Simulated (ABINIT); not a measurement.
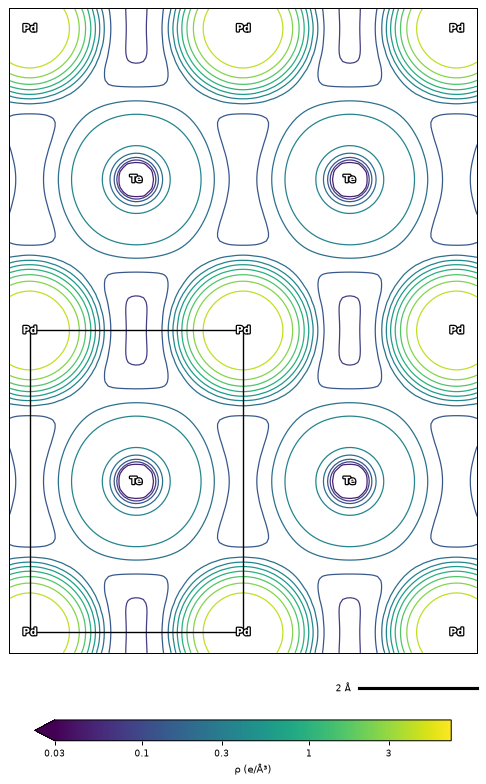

*TePd. Valence electron density on the (011̄) plane of the conventional cell.*

Space group Pm-3m; a generated structure, not necessarily the stable one; built by placing these elements on a known structure type; computed pressure about −14 GPa in this cell; spin-polarised.

Theory: ABINIT Kohn-Sham DFT of a periodic cell, PBEsol, DFT+U, JTH PAW PBE v2.0 (ABINIT).

The density is the valence pseudo-density of a PAW calculation; it isn't the true density close to the nuclei.

What does the map show?

The plane passes through Pd and Te nuclei.
Te–Pd (3.14 Å): the density is about 0.18 e/Å³ at the midpoint.
Between the atoms the lowest density in this plane is 0.07 e/Å³.

Cost: the PBEsol+U single point behind this (2 atoms in its input) needed 2.3 min on one thread of Arm Neoverse V2. The command was `abinit run.abi > log 2>&1`. The host was shared with other jobs.
